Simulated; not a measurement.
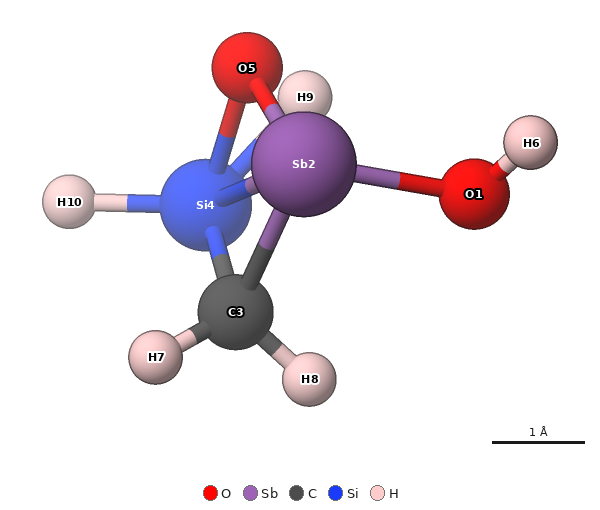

**Figure 1.** The starting structure (ball-and-stick view, seen at a tilt; atoms are numbered from 1 in the order of the input). Sticks mark near contacts.

# CH5O2SbSi: molecular dynamics (part 1 of 2)

The run: molecular dynamics of CH5O2SbSi. Method and program: RKS PBE0/def2-SVP.

It belongs to a series of runs on one base structure; here: dynamics from the highest image of the converged band. Figures and captions count atoms from 1; the log counts them from 0 in places.

### What the program printed
```
Engine: dft, x86_64-unknown-linux-gnu
Functional definition: PBE0
  parameter a = 0.25
  parameter kappa = 0.804
  parameter beta = 0.06672455060314922
  exchange = (1 - a)*pbe_x(kappa = kappa, mu = beta*pi^2/3) + a*exact_x
  correlation = pbe_c(beta = beta)
1257 factors; integrals over basis functions are off by at most 3.5e-4 eV
mean field evaluation 1: about -19597.4738 eV, gradient 7.8e1 eV
mean field evaluation 2: about -19553.9545 eV, gradient 1.6e2 eV
mean field evaluation 4: about -19609.6952 eV, gradient 1.7e1 eV
mean field evaluation 8: about -19610.4459 eV, gradient 2.7e-1 eV
mean field evaluation 16: about -19610.4461 eV, gradient 2.8e-5 eV
mean field -19610.44613274 eV, -720.6706029405 hartree, gradient 1.0e-5 eV, S^2 0.000000; 0 other end points of the search recorded, 0 dependent functions left out
the calculation of the forces begins
reference -19610.44615966 eV, -720.6706039299 hartree; 32, 32 occupied and 79, 79 virtual orbitals, 1257 factors
md step     0: t =     0.00 fs  T =   300.0 K  F+E_penalty+E_count = -19610.44613274 eV  E_kin = 0.310224 eV  conserved = -19610.13590874 eV  (30 SCF iters)
these checks for a lower state are left out or cut short: starts, cluster_reference, orbital_swaps, neighbouring_geometries, increment
1257 factors; integrals over basis functions are off by at most 3.4e-4 eV
mean field -19610.43904525 eV, -720.6703424798 hartree, gradient 1.6e-5 eV, S^2 0.000000; 0 other end points of the search recorded, 0 dependent functions left out
the calculation of the forces begins
reference -19610.43907215 eV, -720.6703434685 hartree; 32, 32 occupied and 79, 79 virtual orbitals, 1257 factors
md step     1: t =     0.50 fs  T =   293.3 K  F+E_penalty+E_count = -19610.43904525 eV  E_kin = 0.303275 eV  conserved = -19610.13577027 eV  (34 SCF iters)
[... from here on the SCF iterations and repeated set-up lines of each step are left out, up to the last step ...]
md step     2: t =     1.00 fs  T =   274.6 K  F+E_penalty+E_count = -19610.41933540 eV  E_kin = 0.283955 eV  conserved = -19610.13538082 eV  (34 SCF iters)
md step     3: t =     1.50 fs  T =   249.7 K  F+E_penalty+E_count = -19610.39310828 eV  E_kin = 0.258240 eV  conserved = -19610.13486862 eV  (35 SCF iters)
md step     4: t =     2.00 fs  T =   226.2 K  F+E_penalty+E_count = -19610.36835890 eV  E_kin = 0.233943 eV  conserved = -19610.13441550 eV  (35 SCF iters)
md step     5: t =     2.50 fs  T =   210.8 K  F+E_penalty+E_count = -19610.35214975 eV  E_kin = 0.217964 eV  conserved = -19610.13418614 eV  (35 SCF iters)
md step     6: t =     3.00 fs  T =   206.8 K  F+E_penalty+E_count = -19610.34808253 eV  E_kin = 0.213835 eV  conserved = -19610.13424747 eV  (35 SCF iters)
md step     7: t =     3.50 fs  T =   213.5 K  F+E_penalty+E_count = -19610.35526247 eV  E_kin = 0.220725 eV  conserved = -19610.13453768 eV  (34 SCF iters)
md step     8: t =     4.00 fs  T =   226.6 K  F+E_penalty+E_count = -19610.36920981 eV  E_kin = 0.234298 eV  conserved = -19610.13491207 eV  (34 SCF iters)
md step     9: t =     4.50 fs  T =   240.6 K  F+E_penalty+E_count = -19610.38406502 eV  E_kin = 0.248843 eV  conserved = -19610.13522251 eV  (34 SCF iters)
md step    10: t =     5.00 fs  T =   251.0 K  F+E_penalty+E_count = -19610.39492142 eV  E_kin = 0.259553 eV  conserved = -19610.13536820 eV  (34 SCF iters)
md step    11: t =     5.50 fs  T =   255.5 K  F+E_penalty+E_count = -19610.39948803 eV  E_kin = 0.264188 eV  conserved = -19610.13529970 eV  (34 SCF iters)
md step    12: t =     6.00 fs  T =   255.2 K  F+E_penalty+E_count = -19610.39893481 eV  E_kin = 0.263926 eV  conserved = -19610.13500912 eV  (34 SCF iters)
md step    13: t =     6.50 fs  T =   254.8 K  F+E_penalty+E_count = -19610.39801892 eV  E_kin = 0.263485 eV  conserved = -19610.13453426 eV  (34 SCF iters)
md step    14: t =     7.00 fs  T =   261.5 K  F+E_penalty+E_count = -19610.40440973 eV  E_kin = 0.270430 eV  conserved = -19610.13397983 eV  (34 SCF iters)
md step    15: t =     7.50 fs  T =   283.8 K  F+E_penalty+E_count = -19610.42697243 eV  E_kin = 0.293459 eV  conserved = -19610.13351294 eV  (34 SCF iters)
md step    16: t =     8.00 fs  T =   328.7 K  F+E_penalty+E_count = -19610.47316022 eV  E_kin = 0.339858 eV  conserved = -19610.13330182 eV  (34 SCF iters)
md step    17: t =     8.50 fs  T =   399.4 K  F+E_penalty+E_count = -19610.54647413 eV  E_kin = 0.413053 eV  conserved = -19610.13342119 eV  (31 SCF iters)
md step    18: t =     9.00 fs  T =   494.7 K  F+E_penalty+E_count = -19610.64537556 eV  E_kin = 0.511575 eV  conserved = -19610.13380102 eV  (35 SCF iters)
md step    19: t =     9.50 fs  T =   609.3 K  F+E_penalty+E_count = -19610.76437508 eV  E_kin = 0.630105 eV  conserved = -19610.13427011 eV  (34 SCF iters)
md step    20: t =    10.00 fs  T =   736.9 K  F+E_penalty+E_count = -19610.89667843 eV  E_kin = 0.762028 eV  conserved = -19610.13465002 eV  (34 SCF iters)
md step    21: t =    10.50 fs  T =   872.4 K  F+E_penalty+E_count = -19611.03696775 eV  E_kin = 0.902134 eV  conserved = -19610.13483371 eV  (34 SCF iters)
md step    22: t =    11.00 fs  T =  1013.7 K  F+E_penalty+E_count = -19611.18311127 eV  E_kin = 1.048296 eV  conserved = -19610.13481486 eV  (34 SCF iters)
md step    23: t =    11.50 fs  T =  1162.0 K  F+E_penalty+E_count = -19611.33630334 eV  E_kin = 1.201622 eV  conserved = -19610.13468093 eV  (34 SCF iters)
md step    24: t =    12.00 fs  T =  1320.1 K  F+E_penalty+E_count = -19611.49968361 eV  E_kin = 1.365093 eV  conserved = -19610.13459078 eV  (33 SCF iters)
md step    25: t =    12.50 fs  T =  1490.3 K  F+E_penalty+E_count = -19611.67584145 eV  E_kin = 1.541121 eV  conserved = -19610.13472023 eV  (33 SCF iters)
md step    26: t =    13.00 fs  T =  1671.9 K  F+E_penalty+E_count = -19611.86408931 eV  E_kin = 1.728908 eV  conserved = -19610.13518119 eV  (33 SCF iters)
md step    27: t =    13.50 fs  T =  1859.4 K  F+E_penalty+E_count = -19612.05875205 eV  E_kin = 1.922803 eV  conserved = -19610.13594907 eV  (33 SCF iters)
md step    28: t =    14.00 fs  T =  2043.0 K  F+E_penalty+E_count = -19612.24948124 eV  E_kin = 2.112609 eV  conserved = -19610.13687233 eV  (32 SCF iters)
md step    29: t =    14.50 fs  T =  2210.4 K  F+E_penalty+E_count = -19612.42349543 eV  E_kin = 2.285750 eV  conserved = -19610.13774542 eV  (32 SCF iters)
md step    30: t =    15.00 fs  T =  2350.2 K  F+E_penalty+E_count = -19612.56865259 eV  E_kin = 2.430258 eV  conserved = -19610.13839457 eV  (32 SCF iters)
md step    31: t =    15.50 fs  T =  2453.7 K  F+E_penalty+E_count = -19612.67606661 eV  E_kin = 2.537337 eV  conserved = -19610.13872936 eV  (32 SCF iters)
md step    32: t =    16.00 fs  T =  2517.0 K  F+E_penalty+E_count = -19612.74153919 eV  E_kin = 2.602810 eV  conserved = -19610.13872944 eV  (32 SCF iters)
md step    33: t =    16.50 fs  T =  2540.9 K  F+E_penalty+E_count = -19612.76590200 eV  E_kin = 2.627480 eV  conserved = -19610.13842166 eV  (32 SCF iters)
md step    34: t =    17.00 fs  T =  2530.5 K  F+E_penalty+E_count = -19612.75458125 eV  E_kin = 2.616705 eV  conserved = -19610.13787576 eV  (34 SCF iters)
md step    35: t =    17.50 fs  T =  2494.3 K  F+E_penalty+E_count = -19612.71646810 eV  E_kin = 2.579256 eV  conserved = -19610.13721230 eV  (33 SCF iters)
md step    36: t =    18.00 fs  T =  2442.2 K  F+E_penalty+E_count = -19612.66201496 eV  E_kin = 2.525420 eV  conserved = -19610.13659489 eV  (28 SCF iters)
md step    37: t =    18.50 fs  T =  2383.3 K  F+E_penalty+E_count = -19612.60070502 eV  E_kin = 2.464517 eV  conserved = -19610.13618755 eV  (33 SCF iters)
md step    38: t =    19.00 fs  T =  2323.3 K  F+E_penalty+E_count = -19612.53858680 eV  E_kin = 2.402506 eV  conserved = -19610.13608098 eV  (32 SCF iters)
md step    39: t =    19.50 fs  T =  2263.6 K  F+E_penalty+E_count = -19612.47697824 eV  E_kin = 2.340742 eV  conserved = -19610.13623603 eV  (32 SCF iters)
md step    40: t =    20.00 fs  T =  2201.6 K  F+E_penalty+E_count = -19612.41312017 eV  E_kin = 2.276617 eV  conserved = -19610.13650311 eV  (33 SCF iters)
md step    41: t =    20.50 fs  T =  2133.1 K  F+E_penalty+E_count = -19612.34250889 eV  E_kin = 2.205812 eV  conserved = -19610.13669703 eV  (33 SCF iters)
md step    42: t =    21.00 fs  T =  2055.1 K  F+E_penalty+E_count = -19612.26178808 eV  E_kin = 2.125114 eV  conserved = -19610.13667397 eV  (33 SCF iters)
md step    43: t =    21.50 fs  T =  1967.6 K  F+E_penalty+E_count = -19612.17099781 eV  E_kin = 2.034615 eV  conserved = -19610.13638241 eV  (33 SCF iters)
md step    44: t =    22.00 fs  T =  1874.6 K  F+E_penalty+E_count = -19612.07438281 eV  E_kin = 1.938502 eV  conserved = -19610.13588070 eV  (33 SCF iters)
md step    45: t =    22.50 fs  T =  1783.4 K  F+E_penalty+E_count = -19611.97946508 eV  E_kin = 1.844140 eV  conserved = -19610.13532499 eV  (33 SCF iters)
md step    46: t =    23.00 fs  T =  1701.7 K  F+E_penalty+E_count = -19611.89460829 eV  E_kin = 1.759695 eV  conserved = -19610.13491363 eV  (33 SCF iters)
md step    47: t =    23.50 fs  T =  1635.5 K  F+E_penalty+E_count = -19611.82598273 eV  E_kin = 1.691193 eV  conserved = -19610.13479005 eV  (33 SCF iters)
md step    48: t =    24.00 fs  T =  1586.4 K  F+E_penalty+E_count = -19611.77538725 eV  E_kin = 1.640423 eV  conserved = -19610.13496466 eV  (33 SCF iters)
md step    49: t =    24.50 fs  T =  1551.9 K  F+E_penalty+E_count = -19611.74006440 eV  E_kin = 1.604743 eV  conserved = -19610.13532145 eV  (33 SCF iters)
md step    50: t =    25.00 fs  T =  1526.7 K  F+E_penalty+E_count = -19611.71442046 eV  E_kin = 1.578719 eV  conserved = -19610.13570126 eV  (33 SCF iters)
md step    51: t =    25.50 fs  T =  1505.2 K  F+E_penalty+E_count = -19611.69245266 eV  E_kin = 1.556466 eV  conserved = -19610.13598706 eV  (33 SCF iters)
md step    52: t =    26.00 fs  T =  1482.9 K  F+E_penalty+E_count = -19611.66962029 eV  E_kin = 1.533488 eV  conserved = -19610.13613214 eV  (33 SCF iters)
md step    53: t =    26.50 fs  T =  1457.9 K  F+E_penalty+E_count = -19611.64367919 eV  E_kin = 1.507541 eV  conserved = -19610.13613863 eV  (33 SCF iters)
md step    54: t =    27.00 fs  T =  1430.0 K  F+E_penalty+E_count = -19611.61473067 eV  E_kin = 1.478701 eV  conserved = -19610.13602979 eV  (29 SCF iters)
md step    55: t =    27.50 fs  T =  1401.3 K  F+E_penalty+E_count = -19611.58486140 eV  E_kin = 1.449012 eV  conserved = -19610.13584900 eV  (33 SCF iters)
md step    56: t =    28.00 fs  T =  1374.9 K  F+E_penalty+E_count = -19611.55739563 eV  E_kin = 1.421712 eV  conserved = -19610.13568331 eV  (33 SCF iters)
md step    57: t =    28.50 fs  T =  1353.7 K  F+E_penalty+E_count = -19611.53546610 eV  E_kin = 1.399794 eV  conserved = -19610.13567245 eV  (33 SCF iters)
md step    58: t =    29.00 fs  T =  1338.3 K  F+E_penalty+E_count = -19611.51984476 eV  E_kin = 1.383881 eV  conserved = -19610.13596349 eV  (32 SCF iters)
md step    59: t =    29.50 fs  T =  1325.0 K  F+E_penalty+E_count = -19611.50676733 eV  E_kin = 1.370154 eV  conserved = -19610.13661354 eV  (32 SCF iters)
md step    60: t =    30.00 fs  T =  1305.2 K  F+E_penalty+E_count = -19611.48721146 eV  E_kin = 1.349715 eV  conserved = -19610.13749611 eV  (31 SCF iters)
md step    61: t =    30.50 fs  T =  1267.5 K  F+E_penalty+E_count = -19611.44894544 eV  E_kin = 1.310653 eV  conserved = -19610.13829252 eV  (31 SCF iters)
md step    62: t =    31.00 fs  T =  1201.8 K  F+E_penalty+E_count = -19611.38139966 eV  E_kin = 1.242805 eV  conserved = -19610.13859483 eV  (34 SCF iters)
md step    63: t =    31.50 fs  T =  1106.0 K  F+E_penalty+E_count = -19611.28180596 eV  E_kin = 1.143736 eV  conserved = -19610.13807044 eV  (34 SCF iters)
md step    64: t =    32.00 fs  T =   989.6 K  F+E_penalty+E_count = -19611.15999674 eV  E_kin = 1.023336 eV  conserved = -19610.13666096 eV  (33 SCF iters)
md step    65: t =    32.50 fs  T =   874.4 K  F+E_penalty+E_count = -19611.03891215 eV  E_kin = 0.904182 eV  conserved = -19610.13472974 eV  (33 SCF iters)
md step    66: t =    33.00 fs  T =   788.9 K  F+E_penalty+E_count = -19610.94878214 eV  E_kin = 0.815763 eV  conserved = -19610.13301868 eV  (33 SCF iters)
md step    67: t =    33.50 fs  T =   757.8 K  F+E_penalty+E_count = -19610.91591808 eV  E_kin = 0.783620 eV  conserved = -19610.13229810 eV  (33 SCF iters)
md step    68: t =    34.00 fs  T =   791.4 K  F+E_penalty+E_count = -19610.95129653 eV  E_kin = 0.818397 eV  conserved = -19610.13289918 eV  (34 SCF iters)
md step    69: t =    34.50 fs  T =   881.2 K  F+E_penalty+E_count = -19611.04572699 eV  E_kin = 0.911235 eV  conserved = -19610.13449165 eV  (33 SCF iters)
md step    70: t =    35.00 fs  T =  1004.1 K  F+E_penalty+E_count = -19611.17465632 eV  E_kin = 1.038319 eV  conserved = -19610.13633757 eV  (33 SCF iters)
md step    71: t =    35.50 fs  T =  1132.7 K  F+E_penalty+E_count = -19611.30904024 eV  E_kin = 1.171272 eV  conserved = -19610.13776787 eV  (33 SCF iters)
md step    72: t =    36.00 fs  T =  1244.6 K  F+E_penalty+E_count = -19611.42549077 eV  E_kin = 1.287012 eV  conserved = -19610.13847880 eV  (29 SCF iters)
md step    73: t =    36.50 fs  T =  1327.5 K  F+E_penalty+E_count = -19611.51125870 eV  E_kin = 1.372745 eV  conserved = -19610.13851381 eV  (33 SCF iters)
md step    74: t =    37.00 fs  T =  1378.9 K  F+E_penalty+E_count = -19611.56402796 eV  E_kin = 1.425943 eV  conserved = -19610.13808453 eV  (34 SCF iters)
md step    75: t =    37.50 fs  T =  1403.7 K  F+E_penalty+E_count = -19611.58899393 eV  E_kin = 1.451581 eV  conserved = -19610.13741326 eV  (33 SCF iters)
md step    76: t =    38.00 fs  T =  1410.8 K  F+E_penalty+E_count = -19611.59553119 eV  E_kin = 1.458856 eV  conserved = -19610.13667472 eV  (33 SCF iters)
md step    77: t =    38.50 fs  T =  1410.4 K  F+E_penalty+E_count = -19611.59442404 eV  E_kin = 1.458420 eV  conserved = -19610.13600384 eV  (33 SCF iters)
md step    78: t =    39.00 fs  T =  1412.0 K  F+E_penalty+E_count = -19611.59564085 eV  E_kin = 1.460123 eV  conserved = -19610.13551829 eV  (34 SCF iters)
md step    79: t =    39.50 fs  T =  1422.6 K  F+E_penalty+E_count = -19611.60641447 eV  E_kin = 1.471106 eV  conserved = -19610.13530862 eV  (33 SCF iters)
md step    80: t =    40.00 fs  T =  1445.2 K  F+E_penalty+E_count = -19611.62982474 eV  E_kin = 1.494429 eV  conserved = -19610.13539584 eV  (34 SCF iters)
md step    81: t =    40.50 fs  T =  1478.4 K  F+E_penalty+E_count = -19611.66448304 eV  E_kin = 1.528781 eV  conserved = -19610.13570199 eV  (33 SCF iters)
md step    82: t =    41.00 fs  T =  1517.9 K  F+E_penalty+E_count = -19611.70572996 eV  E_kin = 1.569663 eV  conserved = -19610.13606734 eV  (33 SCF iters)
md step    83: t =    41.50 fs  T =  1558.7 K  F+E_penalty+E_count = -19611.74809421 eV  E_kin = 1.611790 eV  conserved = -19610.13630431 eV  (34 SCF iters)
md step    84: t =    42.00 fs  T =  1597.4 K  F+E_penalty+E_count = -19611.78815678 eV  E_kin = 1.651887 eV  conserved = -19610.13626930 eV  (33 SCF iters)
md step    85: t =    42.50 fs  T =  1635.1 K  F+E_penalty+E_count = -19611.82672417 eV  E_kin = 1.690802 eV  conserved = -19610.13592262 eV  (33 SCF iters)
md step    86: t =    43.00 fs  T =  1676.8 K  F+E_penalty+E_count = -19611.86936006 eV  E_kin = 1.733992 eV  conserved = -19610.13536809 eV  (34 SCF iters)
md step    87: t =    43.50 fs  T =  1730.9 K  F+E_penalty+E_count = -19611.92471003 eV  E_kin = 1.789870 eV  conserved = -19610.13483984 eV  (33 SCF iters)
md step    88: t =    44.00 fs  T =  1804.8 K  F+E_penalty+E_count = -19612.00088238 eV  E_kin = 1.866272 eV  conserved = -19610.13460998 eV  (34 SCF iters)
md step    89: t =    44.50 fs  T =  1901.7 K  F+E_penalty+E_count = -19612.10134149 eV  E_kin = 1.966500 eV  conserved = -19610.13484110 eV  (31 SCF iters)
md step    90: t =    45.00 fs  T =  2018.2 K  F+E_penalty+E_count = -19612.22249260 eV  E_kin = 2.087004 eV  conserved = -19610.13548828 eV  (30 SCF iters)
md step    91: t =    45.50 fs  T =  2144.9 K  F+E_penalty+E_count = -19612.35434360 eV  E_kin = 2.218003 eV  conserved = -19610.13634059 eV  (32 SCF iters)
md step    92: t =    46.00 fs  T =  2269.2 K  F+E_penalty+E_count = -19612.48364944 eV  E_kin = 2.346489 eV  conserved = -19610.13716062 eV  (32 SCF iters)
md step    93: t =    46.50 fs  T =  2378.7 K  F+E_penalty+E_count = -19612.59754286 eV  E_kin = 2.459747 eV  conserved = -19610.13779627 eV  (32 SCF iters)
md step    94: t =    47.00 fs  T =  2463.8 K  F+E_penalty+E_count = -19612.68595424 eV  E_kin = 2.547749 eV  conserved = -19610.13820486 eV  (33 SCF iters)
md step    95: t =    47.50 fs  T =  2518.2 K  F+E_penalty+E_count = -19612.74240221 eV  E_kin = 2.603996 eV  conserved = -19610.13840669 eV  (33 SCF iters)
md step    96: t =    48.00 fs  T =  2538.8 K  F+E_penalty+E_count = -19612.76375150 eV  E_kin = 2.625319 eV  conserved = -19610.13843286 eV  (33 SCF iters)
md step    97: t =    48.50 fs  T =  2525.3 K  F+E_penalty+E_count = -19612.74968304 eV  E_kin = 2.611376 eV  conserved = -19610.13830711 eV  (32 SCF iters)
md step    98: t =    49.00 fs  T =  2479.7 K  F+E_penalty+E_count = -19612.70221640 eV  E_kin = 2.564168 eV  conserved = -19610.13804857 eV  (32 SCF iters)
md step    99: t =    49.50 fs  T =  2405.6 K  F+E_penalty+E_count = -19612.62526148 eV  E_kin = 2.487581 eV  conserved = -19610.13768089 eV  (33 SCF iters)
md step   100: t =    50.00 fs  T =  2308.2 K  F+E_penalty+E_count = -19612.52410787 eV  E_kin = 2.386874 eV  conserved = -19610.13723377 eV  (33 SCF iters)
md step   101: t =    50.50 fs  T =  2193.4 K  F+E_penalty+E_count = -19612.40489087 eV  E_kin = 2.268151 eV  conserved = -19610.13673941 eV  (33 SCF iters)
md step   102: t =    51.00 fs  T =  2067.4 K  F+E_penalty+E_count = -19612.27414098 eV  E_kin = 2.137906 eV  conserved = -19610.13623481 eV  (33 SCF iters)
md step   103: t =    51.50 fs  T =  1936.6 K  F+E_penalty+E_count = -19612.13835571 eV  E_kin = 2.002575 eV  conserved = -19610.13578046 eV  (33 SCF iters)
md step   104: t =    52.00 fs  T =  1806.4 K  F+E_penalty+E_count = -19612.00336160 eV  E_kin = 1.867918 eV  conserved = -19610.13544373 eV  (33 SCF iters)
md step   105: t =    52.50 fs  T =  1681.1 K  F+E_penalty+E_count = -19611.87361136 eV  E_kin = 1.738365 eV  conserved = -19610.13524648 eV  (34 SCF iters)
md step   106: t =    53.00 fs  T =  1563.6 K  F+E_penalty+E_count = -19611.75203421 eV  E_kin = 1.616907 eV  conserved = -19610.13512695 eV  (34 SCF iters)
md step   107: t =    53.50 fs  T =  1456.3 K  F+E_penalty+E_count = -19611.64086731 eV  E_kin = 1.505882 eV  conserved = -19610.13498487 eV  (34 SCF iters)
md step   108: t =    54.00 fs  T =  1361.6 K  F+E_penalty+E_count = -19611.54283337 eV  E_kin = 1.408044 eV  conserved = -19610.13478976 eV  (34 SCF iters)
md step   109: t =    54.50 fs  T =  1282.9 K  F+E_penalty+E_count = -19611.46125061 eV  E_kin = 1.326610 eV  conserved = -19610.13464048 eV  (30 SCF iters)
md step   110: t =    55.00 fs  T =  1222.1 K  F+E_penalty+E_count = -19611.39838929 eV  E_kin = 1.263699 eV  conserved = -19610.13469030 eV  (34 SCF iters)
md step   111: t =    55.50 fs  T =  1178.1 K  F+E_penalty+E_count = -19611.35321156 eV  E_kin = 1.218212 eV  conserved = -19610.13499967 eV  (34 SCF iters)
md step   112: t =    56.00 fs  T =  1146.0 K  F+E_penalty+E_count = -19611.32056160 eV  E_kin = 1.185096 eV  conserved = -19610.13546566 eV  (34 SCF iters)
md step   113: t =    56.50 fs  T =  1118.7 K  F+E_penalty+E_count = -19611.29275282 eV  E_kin = 1.156856 eV  conserved = -19610.13589635 eV  (34 SCF iters)
md step   114: t =    57.00 fs  T =  1089.3 K  F+E_penalty+E_count = -19611.26253018 eV  E_kin = 1.126400 eV  conserved = -19610.13612980 eV  (34 SCF iters)
md step   115: t =    57.50 fs  T =  1053.7 K  F+E_penalty+E_count = -19611.22565760 eV  E_kin = 1.089563 eV  conserved = -19610.13609457 eV  (34 SCF iters)
```

Timing: the PBE0/def2-SVP dynamics run behind this (10 atoms in its input) took 6.5 min on 2 threads of Intel Xeon Platinum 8488C (Sapphire Rapids), with a peak memory of 0.29 GiB. The command was `dft run input.yaml --threads 2 --pin off --max-ram 3072MiB --backend cpu --events-out ev --progress --plain --runs-dir out`. The host was shared, and the program was a development build.
